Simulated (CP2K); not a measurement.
**MNDO run of CH6O3Si2 (SMILES O=C(O)O[SiH2][SiH3])**

What is the vertical electron affinity of CH6O3Si2 at MNDO? 

The results are computed with CP2K 2026.2.

1 further run of the same task is left out (set aside as unsound or not needed).

### 1 Starting point

CH6O3Si2 has 12 atoms, charge 0, and is taken as a singlet. SMILES: `O=C(O)O[SiH2][SiH3]`. Geometry: a rough force-field guess. This is one conformer, not always the lowest.

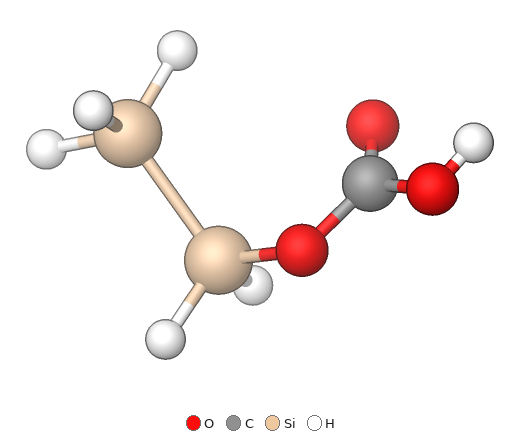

Viewed from a chosen angle; oxygen red, carbon grey, silicon light orange, hydrogen white.

### 2 Energy and gradient at MNDO

Contents of molecule.inp:

```
&GLOBAL
 PROJECT_NAME molecule
 RUN_TYPE ENERGY_FORCE
 PRINT_LEVEL MEDIUM
&END GLOBAL

&FORCE_EVAL
 METHOD QUICKSTEP
 &DFT
  &QS
   METHOD MNDO
   EPS_DEFAULT 1.0E-10
   &SE
    &COULOMB
     CUTOFF [angstrom] 50
     RC_RANGE [angstrom] 0
    &END COULOMB
    &EXCHANGE
     CUTOFF [angstrom] 50
     RC_RANGE [angstrom] 0
    &END EXCHANGE
   &END SE
  &END QS
  &POISSON
   PERIODIC NONE
   POISSON_SOLVER ANALYTIC
  &END POISSON
  &SCF
   SCF_GUESS ATOMIC
   EPS_SCF 1.0E-06
   MAX_SCF 80
   &DIAGONALIZATION
    ALGORITHM STANDARD
   &END DIAGONALIZATION
   &MIXING
    METHOD DIRECT_P_MIXING
    ALPHA 0.4
   &END MIXING
  &END SCF
  &PRINT
   &MOMENTS
    PERIODIC F
    REFERENCE COM
    MAX_MOMENT 1
   &END MOMENTS
   &MO ON
    ENERGIES T
    OCCUPATION_NUMBERS T
    NDIGITS 6
    &EACH
     QS_SCF 0
    &END EACH
    ADD_LAST NUMERIC
   &END MO
   &HIRSHFELD OFF
   &END HIRSHFELD
  &END PRINT
 &END DFT
 &SUBSYS
  &CELL
   ABC 14.5 14.4 14.1
   PERIODIC NONE
  &END CELL
  &COORD
   O     -1.941100     0.300300     0.343700
   C     -1.168000     1.118900     0.776000
   O     -1.479600     1.944600     1.786900
   O      0.181200     1.323500     0.387900
   Si     0.806500     0.464400    -0.871700
   Si     0.906900    -1.779900    -0.412400
   H     -2.353200     1.742300     2.013700
   H      0.100700     0.759900    -2.120900
   H      2.188100     1.009500    -1.010000
   H      1.653300    -2.039200     0.878900
   H     -0.456000    -2.396700    -0.248600
   H      1.638100    -2.502900    -1.489300
  &END COORD
  &TOPOLOGY
   &CENTER_COORDINATES
   &END CENTER_COORDINATES
  &END TOPOLOGY
 &END SUBSYS
 &PRINT
  &FORCES ON
  &END FORCES
 &END PRINT
&END FORCE_EVAL
```

On the command line:

```bash
$ OMP_NUM_THREADS=1 cp2k.psmp -i molecule.inp -o molecule.out
```

Output:

```text
CP2K| version string:                                       CP2K version 2026.2
 CP2K| Input file name                                              molecule.inp

 GLOBAL| Basis set file name                                           BASIS_SET
 GLOBAL| Potential file name                                           POTENTIAL
 GLOBAL| Coordinate file name                                      __STD_INPUT__
 GLOBAL| Method name                                                        CP2K
 GLOBAL| Project name                                                   molecule
 GLOBAL| Run type                                                   ENERGY_FORCE
 GLOBAL| FFT library                                                       FFTW3
 GLOBAL| Diagonalization library                                       ScaLAPACK
 GLOBAL| Global print level                                               MEDIUM
 GLOBAL| Total number of message passing processes                             1
 GLOBAL| Number of threads for this process                                    1
 GLOBAL| CPU model name                                 Intel(R) Xeon(R) 6975P-C

 CELL| Volume [angstrom^3]:                                          2944.080000
 CELL| Vector a [angstrom]:      14.500     0.000     0.000   |a| =    14.500000
 CELL| Vector b [angstrom]:       0.000    14.400     0.000   |b| =    14.400000
 CELL| Vector c [angstrom]:       0.000     0.000    14.100   |c| =    14.100000
 CELL| Angle (b,c), alpha [degree]:                                    90.000000
 CELL| Angle (a,c), beta  [degree]:                                    90.000000
 CELL| Angle (a,b), gamma [degree]:                                    90.000000
 CELL| Numerically orthorhombic:                                             YES
 CELL| Periodicity                                                          NONE

 GENERATE|  Preliminary Number of Bonds generated:                             0
 GENERATE|  Achieved consistency in connectivity generation.

                                   2008 - 2015

 SEMIEMPIRICAL|                             Coulomb Integral cutoff/taper values
 SEMIEMPIRICAL| Cutoff [a.u.]                                             94.486
 SEMIEMPIRICAL| Taper  [a.u.]                                             94.486
 SEMIEMPIRICAL| Range  [a.u.]                                              0.000

 SEMIEMPIRICAL|                            Exchange Integral cutoff/taper values
 SEMIEMPIRICAL| Cutoff [a.u.]                                             94.486
 SEMIEMPIRICAL| Taper  [a.u.]                                             94.486
 SEMIEMPIRICAL| Range  [a.u.]                                              0.000

 ATOMIC KIND INFORMATION

  1. Atomic kind: O                                     Number of atoms:       3

     Orbital Basis Set                                             Oxygen_STO-6G

       Number of orbital shell sets:                                           2
       Number of orbital shells:                                               2
       Number of primitive Cartesian functions:                               12
       Number of Cartesian basis functions:                                    4
       Number of spherical basis functions:                                    4
       Norm type:                                                              2

     AE Potential information for                                         Oxygen
       Gaussian exponent of the core charge distribution:               3.753049
       Electronic configuration (s p d ...):                       2   4   0   0

  2. Atomic kind: C                                     Number of atoms:       1

     Orbital Basis Set                                             Carbon_STO-6G

       Number of orbital shell sets:                                           2
       Number of orbital shells:                                               2
       Number of primitive Cartesian functions:                               12
       Number of Cartesian basis functions:                                    4
       Number of spherical basis functions:                                    4
       Norm type:                                                              2

     AE Potential information for                                         Carbon
       Gaussian exponent of the core charge distribution:               3.373250
       Electronic configuration (s p d ...):                       2   2   0   0

  3. Atomic kind: Si                                    Number of atoms:       2

     Orbital Basis Set                                            Silicon_STO-6G

       Number of orbital shell sets:                                           2
       Number of orbital shells:                                               2
       Number of primitive Cartesian functions:                               12
       Number of Cartesian basis functions:                                    4
       Number of spherical basis functions:                                    4
       Norm type:                                                              2

     AE Potential information for                                        Silicon
       Gaussian exponent of the core charge distribution:               1.623245
       Electronic configuration (s p d ...):                       2   2   0   0

  4. Atomic kind: H                                     Number of atoms:       6

     Orbital Basis Set                                           Hydrogen_STO-6G

       Number of orbital shell sets:                                           1
       Number of orbital shells:                                               1
       Number of primitive Cartesian functions:                                6
       Number of Cartesian basis functions:                                    1
       Number of spherical basis functions:                                    1
       Norm type:                                                              2

     AE Potential information for                                       Hydrogen
       Gaussian exponent of the core charge distribution:              12.500000
       Electronic configuration (s p d ...):                       1   0   0   0

 MOLECULE KIND INFORMATION

 All atoms are their own molecule, skipping detailed information

 TOTAL NUMBERS AND MAXIMUM NUMBERS

  Total number of            - Atomic kinds:                                   4
                             - Atoms:                                         12
                             - Shell sets:                                    18
                             - Shells:                                        18
                             - Primitive Cartesian functions:                108
                             - Cartesian basis functions:                     30
                             - Spherical basis functions:                     30

  Maximum angular momentum of the orbital basis functions:                     1

 MODULE QUICKSTEP: ATOMIC COORDINATES IN ANGSTROM

   Atom Kind Element         X             Y             Z       Z(eff)     Mass
      1    1 O     8      5.391450      7.779450      7.447300   6.0000  15.9994
      2    2 C     6      6.164550      8.598050      7.879600   4.0000  12.0107
      3    1 O     8      5.852950      9.423750      8.890500   6.0000  15.9994
      4    1 O     8      7.513750      8.802650      7.491500   6.0000  15.9994
      5    3 Si   14      8.139050      7.943550      6.231900   4.0000  28.0855
      6    3 Si   14      8.239450      5.699250      6.691200   4.0000  28.0855
      7    4 H     1      4.979350      9.221450      9.117300   1.0000   1.0079
      8    4 H     1      7.433250      8.239050      4.982700   1.0000   1.0079
      9    4 H     1      9.520650      8.488650      6.093600   1.0000   1.0079
     10    4 H     1      8.985850      5.439950      7.982500   1.0000   1.0079
     11    4 H     1      6.876550      5.082450      6.855000   1.0000   1.0079
     12    4 H     1      8.970650      4.976250      5.614300   1.0000   1.0079

 SCF PARAMETERS         Density guess:                                    ATOMIC
                        --------------------------------------------------------
                        max_scf:                                              80
                        max_scf_history:                                       0
                        max_diis:                                              4
                        --------------------------------------------------------
                        eps_scf:                                        1.00E-06
                        eps_scf_history:                                0.00E+00
                        eps_diis:                                       1.00E-01
                        eps_eigval:                                     1.00E-05
                        --------------------------------------------------------
                        level_shift [a.u.]:                             0.000000
                        --------------------------------------------------------
                        Mixing method:                           DIRECT_P_MIXING
                        --------------------------------------------------------
                        No outer SCF

 PW_GRID| Information for grid number                                          1
 PW_GRID| Cutoff [a.u.]                                                      1.0
 PW_GRID| spherical cutoff:                                                   NO
 PW_GRID|   Bounds   1             -7       7                Points:          15
 PW_GRID|   Bounds   2             -7       7                Points:          15
 PW_GRID|   Bounds   3             -6       5                Points:          12
 PW_GRID| Volume element (a.u.^3)   7.358         Volume (a.u.^3)     19867.6369
 PW_GRID| Grid span                                                    FULLSPACE

 POISSON| Solver                                                        ANALYTIC
 POISSON| Periodicity                                                       NONE

 Extrapolation method: initial_guess

 Number of electrons:                                                         36
 Number of occupied orbitals:                                                 18
 Number of molecular orbitals:                                                18

 Number of orbital functions:                                                 30
 Number of independent orbital functions:                                     30

 SCF WAVEFUNCTION OPTIMIZATION

  Step     Update method      Time    Convergence         Total energy    Change
  ------------------------------------------------------------------------------
     1 P_Mix/Diag. 0.40E+00    0.0     0.79197019       -41.3923809327 -4.14E+01
     2 P_Mix/Diag. 0.40E+00    0.0     0.49747347       -44.2016369249 -2.81E+00
     3 P_Mix/Diag. 0.40E+00    0.0     0.31062045       -46.2241966711 -2.02E+00
     4 P_Mix/Diag. 0.40E+00    0.0     0.19401310       -47.5656254698 -1.34E+00
     5 P_Mix/Diag. 0.40E+00    0.0     0.12159002       -48.4192911602 -8.54E-01
     6 P_Mix/Diag. 0.40E+00    0.0     0.07662314       -48.9503649832 -5.31E-01
     7 DIIS/Diag.  0.83E-02    0.0     0.06550092       -49.2764622765 -3.26E-01
     8 DIIS/Diag.  0.77E-03    0.0     0.00570077       -49.7792495093 -5.03E-01
     9 DIIS/Diag.  0.34E-02    0.0     0.00593987       -49.7791699207  7.96E-05
    10 DIIS/Diag.  0.26E-02    0.0     0.00509856       -49.7792064488 -3.65E-05
    11 DIIS/Diag.  0.37E-03    0.0     0.00100418       -49.7792646849 -5.82E-05
    12 DIIS/Diag.  0.26E-03    0.0     0.00126506       -49.7792663383 -1.65E-06
    13 DIIS/Diag.  0.16E-03    0.0     0.00140684       -49.7792671961 -8.58E-07
    14 DIIS/Diag.  0.65E-04    0.0     0.00080747       -49.7792676826 -4.86E-07
    15 DIIS/Diag.  0.12E-04    0.0     0.00018746       -49.7792677952 -1.13E-07
    16 DIIS/Diag.  0.21E-05    0.0     0.00000937       -49.7792678025 -7.30E-09
    17 DIIS/Diag.  0.73E-06    0.0     0.00000164       -49.7792678026 -8.92E-11
    18 DIIS/Diag.  0.28E-06    0.0     0.00000123       -49.7792678026 -1.02E-11
    19 DIIS/Diag.  0.19E-06    0.0     0.00000072       -49.7792678026 -1.09E-12

  *** SCF run converged in    19 steps ***

  Core-core repulsion energy [eV]:                           2992.08529929969109
  Core Hamiltonian energy [eV]:                             -2171.06866665771031
  Two-electron integral energy [eV]:                        -4351.15879383532956
  Electronic energy [eV]:                                   -4346.64806357537509

  Total energy [eV]:                                        -1354.56276427568400

  Atomic reference energy [eV]:                              1349.33789067828798
  Heat of formation [kcal/mol]:                              -120.48845705465450

 MO| EIGENVALUES AND OCCUPATION NUMBERS
 MO|
 MO|  Index      Eigenvalue [a.u.]        Eigenvalue [eV]             Occupation
 MO|      1              -1.717624             -46.738927               2.000000
 MO|      2              -1.505310             -40.961578               2.000000
 MO|      3              -1.470876             -40.024578               2.000000
 MO|      4              -0.884582             -24.070688               2.000000
 MO|      5              -0.810484             -22.054390               2.000000
 MO|      6              -0.711689             -19.366046               2.000000
 MO|      7              -0.689922             -18.773729               2.000000
 MO|      8              -0.626044             -17.035525               2.000000
 MO|      9              -0.607844             -16.540270               2.000000
 MO|     10              -0.570847             -15.533550               2.000000
 MO|     11              -0.517315             -14.076849               2.000000
 MO|     12              -0.503223             -13.693404               2.000000
 MO|     13              -0.468158             -12.739230               2.000000
 MO|     14              -0.459748             -12.510374               2.000000
 MO|     15              -0.433916             -11.807447               2.000000
 MO|     16              -0.433008             -11.782740               2.000000
 MO|     17              -0.424088             -11.540013               2.000000
 MO|     18              -0.352433              -9.590177               2.000000
 MO| Sum:                                                              36.000000
 MO| E(Fermi):           -0.352433 a.u.         -9.590177 eV

 POPULATION ANALYSIS

  # Atom   Element   Kind        Atomic population                    Net charge
       1      O         1                 6.397433                     -0.397433
       3      O         1                 6.222922                     -0.222922
       4      O         1                 6.539044                     -0.539044
       2      C         2                 3.522662                      0.477338
       5      Si        3                 2.924721                      1.075279
       6      Si        3                 3.065160                      0.934840
       7      H         4                 0.790615                      0.209385
       8      H         4                 1.319532                     -0.319532
       9      H         4                 1.307627                     -0.307627
      10      H         4                 1.309421                     -0.309421
      11      H         4                 1.292062                     -0.292062
      12      H         4                 1.308802                     -0.308802
 # Total charge                          36.000000                      0.000000

 SE_DIPOLE| Dipole type                                             non-periodic
 SE_DIPOLE| Moment [a.u.]           0.07215612      -0.06747394       0.01170865
 SE_DIPOLE| Moment [Debye]          0.18340255      -0.17150163       0.02976042
 SE_DIPOLE| Derivative [a.u.]       0.00000000       0.00000000       0.00000000

 ENERGY| Total FORCE_EVAL ( QS ) energy [hartree]            -49.779267802630798

 FORCES| Atomic forces [hartree/bohr]
 FORCES|   Atom     x               y               z               |f|
 FORCES|      1 -2.40845638E-02 -4.07178167E-02 -3.29078102E-02   5.76275175E-02
 FORCES|      2  1.23717432E-01  5.35161071E-02  4.32586519E-03   1.34865451E-01
 FORCES|      3  1.92462139E-02  4.94459400E-03 -7.20063706E-03   2.11356319E-02
 FORCES|      4 -1.06405631E-01 -1.09756413E-02  2.99903771E-02   1.11094760E-01
 FORCES|      5  4.14197588E-02 -1.58148890E-02 -4.25221554E-02   6.14315948E-02
 FORCES|      6  1.95769450E-03 -2.61508589E-02  1.02463710E-02   2.81547173E-02
 FORCES|      7 -3.39202723E-02  9.01878104E-03  2.56741094E-02   4.34865862E-02
 FORCES|      8  1.20659346E-02 -4.24428803E-03  2.57096505E-02   2.87156210E-02
 FORCES|      9 -3.26652382E-02 -1.24156864E-02  2.71986186E-03   3.50508874E-02
 FORCES|     10 -2.10350894E-02  8.19163897E-03 -3.69407478E-02   4.32919945E-02
 FORCES|     11  3.87118844E-02  1.61933021E-02 -5.73880168E-03   4.23528850E-02
 FORCES|     12 -1.90081237E-02  1.84547570E-02  2.66439171E-02   3.75737294E-02
 FORCES| Sum    -8.18789481E-16  7.91033905E-16  2.63677968E-16
 FORCES| Total atomic force                                       1.16862181E-15

 MEMORY| Estimated peak process memory [MiB]                                 187

 -------------------------------------------------------------------------------
 ----                             MULTIGRID INFO                            ----
 -------------------------------------------------------------------------------
 total grid count     :          1806              cutoff [a.u.]            1.00

 -------------------------------------------------------------------------------
 -                                                                             -
 -                                T I M I N G                                  -
 -                                                                             -
 -------------------------------------------------------------------------------
 SUBROUTINE                       CALLS  ASD         SELF TIME        TOTAL TIME
                                MAXIMUM       AVERAGE  MAXIMUM  AVERAGE  MAXIMUM
 CP2K                                 1  1.0    0.003    0.003    0.029    0.029
 qs_forces                            1  2.0    0.000    0.000    0.023    0.023
 qs_energies                          1  3.0    0.000    0.000    0.021    0.021
 scf_env_do_scf                       1  4.0    0.000    0.000    0.020    0.020
 scf_env_do_scf_inner_loop           19  5.0    0.001    0.001    0.020    0.020
 qs_scf_new_mos                      19  6.0    0.000    0.000    0.014    0.014
 calculate_dm_sparse                 19  7.0    0.000    0.000    0.006    0.006
 cp_dbcsr_plus_fm_fm_t               19  8.0    0.000    0.000    0.006    0.006
 dbcsr_multiply_generic              19  9.0    0.000    0.000    0.005    0.005
 rebuild_ks_matrix                   20  6.8    0.000    0.000    0.005    0.005
 build_se_fock_matrix                20  7.8    0.000    0.000    0.005    0.005
 qs_ks_update_qs_env                 19  6.0    0.000    0.000    0.004    0.004
 build_fock_matrix_coulomb           20  8.8    0.001    0.001    0.004    0.004
 eigensolver_simple                  19  7.0    0.000    0.000    0.003    0.003
 cp_fm_syevd                         19  8.0    0.000    0.000    0.003    0.003
 -------------------------------------------------------------------------------

 -------------------------------------------------------------------------------
```

It took 0.94 s on 1 thread of Intel Xeon 6975P-C (Granite Rapids), shared host; peak memory 0.19 GiB.

(Part 1 of 2 ends here.)
